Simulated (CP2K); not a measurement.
# Vinyl fluoride: bond lengths and angles

Vinyl fluoride (C₂H₃F), its geometry optimised with PBE in CP2K. Hydrogen atoms carry no label.

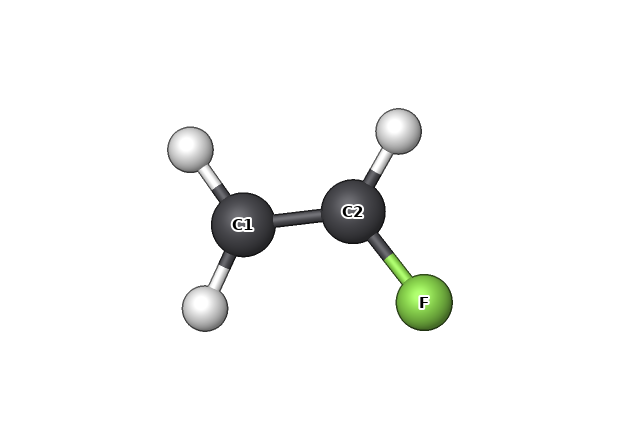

Among the bonds without hydrogen the shortest is a C–C bond with 1.327 Å, the longest a C–F bond with 1.366 Å.

```
 bond  length (Å)
C1–C2       1.327
 C2–F       1.366
```

| angle | degrees |
| --- | --- |
| C1–C2–F | 121.8 |

Measured cost: 48 s on 2 threads of Arm Neoverse V2, shared host (CP2K, relaxation, PBE, C2H3F, 6 atoms, basis TZV2P-MOLOPT).
